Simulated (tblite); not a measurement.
# C$_{2}$H$_{10}$B$_{3}$N$_{3}$ (charge +1): frequency calculation

The run: frequency calculation of C$_{2}$H$_{10}$B$_{3}$N$_{3}$, charge +1, multiplicity 2, SMILES CB1[NH+]BNBN1C. Method and program: GFN2-xTB harmonic vibrations, gas phase (tblite 0.8.0).

It belongs to a series of runs on one base structure; here: electron removed.

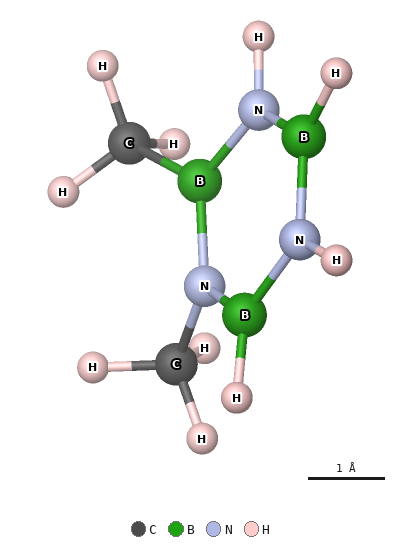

The structure as given in the input (ball-and-stick view, seen at a tilt).

Input file
```
{"job": {"kind": "ir", "xc": "GFN2-xTB", "basis": "xTB"}, "charge": 1, "multiplicity": 2}
C     -0.121681     2.106352     0.685623
B      0.275706     0.685468     0.099432
N      1.593604     0.463108    -0.361146
B      2.061757    -0.849698    -0.600611
N      1.134633    -1.918889    -0.542522
B     -0.202456    -1.765108    -0.125579
N     -0.659196    -0.407645     0.037596
C     -2.065962    -0.149785     0.044815
H     -0.919850     2.040461     1.419722
H     -0.463244     2.727660    -0.143458
H      0.715461     2.626479     1.141752
H      2.248703     1.231467    -0.361519
H      3.208557    -1.043621    -0.741700
H      1.444743    -2.849778    -0.785476
H     -0.924380    -2.671764    -0.002193
H     -2.383327     0.100242     1.067259
H     -2.632350    -1.027523    -0.263783
H     -2.319475     0.708893    -0.579870
```

The first line tells a small driver script what to run in tblite; the rest is the geometry in Å.

Run as:
```bash
OMP_NUM_THREADS=1 python <driver script> task.json out
```

The program's output
```
mode    cm-1     km/mol
  1      83.9      1.06
  2     100.1      4.28
  3     107.4      2.97
  4     158.5     14.40
  5     252.3      0.07
  6     277.7      3.97
  7     334.5     29.89
  8     361.7     10.19
  9     386.6      5.05
 10     469.3      0.49
 11     500.0     36.79
 12     618.0     17.79
 13     667.8     10.57
 14     690.6     27.28
 15     707.8      8.83
 16     759.5     61.34
 17     801.3    152.51
 18     828.9    227.59
 19     855.5     17.43
 20     914.8      8.77
 21     956.7      5.92
 22     980.1     70.74
 23    1005.3     29.26
 24    1035.4     21.16
 25    1039.8     13.96
 26    1144.8     99.98
 27    1170.8      4.65
 28    1196.3     27.24
 29    1212.1     10.96
 30    1231.3     18.37
 31    1259.6      4.31
 32    1303.0     76.27
 33    1350.7      9.96
 34    1369.2     67.03
 35    1379.6     49.14
 36    1405.0     37.17
 37    1433.7     13.33
 38    1464.6     12.33
 39    2589.2     54.58
 40    2684.2     22.38
 41    2881.3     27.74
 42    2988.5     14.32
 43    2993.2     15.66
 44    3024.1      8.62
 45    3046.9      6.96
 46    3062.0      1.07
 47    3435.4     52.65
 48    3452.4     29.95
```

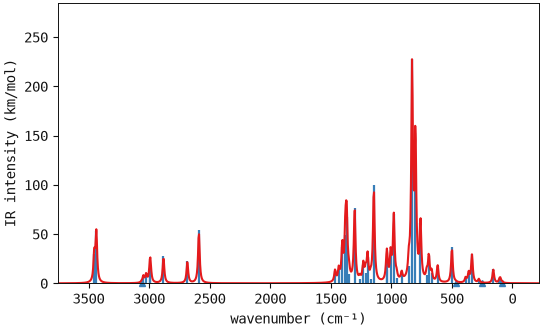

Harmonic infrared spectrum, unscaled: sticks (degenerate modes added up, dark ones marked on the axis) with a Lorentzian envelope of 16 cm⁻¹ full width, scaled to the tallest stick. 48 modes from 84 to 3452 cm⁻¹, none imaginary. The strongest line is at 829 cm⁻¹ (228 km/mol).

Key numbers

| quantity | value |
| --- | --- |
| outcome | converged |
| total energy | −586.9440 eV |
| zero-point energy | 88.5930 kcal/mol |
| hardware | 1 CPU thread, shared host |
| peak memory | 0.18 GiB |

The GFN2-xTB harmonic vibrations run behind this (18 atoms in its input) needed 0.47 s of wall time on one thread of Arm Neoverse V2. The machine was shared with other jobs.
